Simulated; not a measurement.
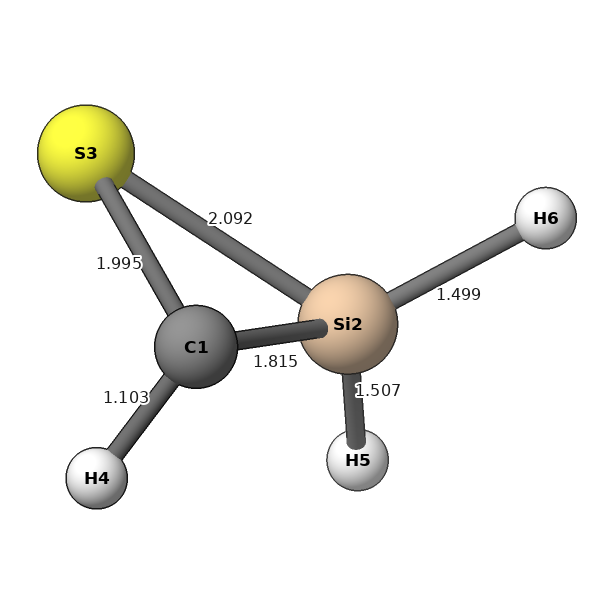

Bond lengths are marked in Å; every bond is drawn as one stick. State: charge −1, singlet. The geometry was computed by an optimisation with PBE0-D4/def2-TZVPD. No frequency run is at hand to confirm it as a minimum.

### Which of the marked bonds are single, double, triple or aromatic?

C1–Si2 single; C1–S3 single; C1–H4 single; Si2–S3 single; Si2–H5 single; Si2–H6 single. This is one Lewis structure.

### Give the structure as SMILES.

[CH-]1[SiH2]S1

Time and hardware: the PBE0-D4/def2-TZVPD relaxation behind this (6 atoms in its input) took 30 s (wall time) on 2 threads of Arm Neoverse V1. The host was shared, and the program was a development build.
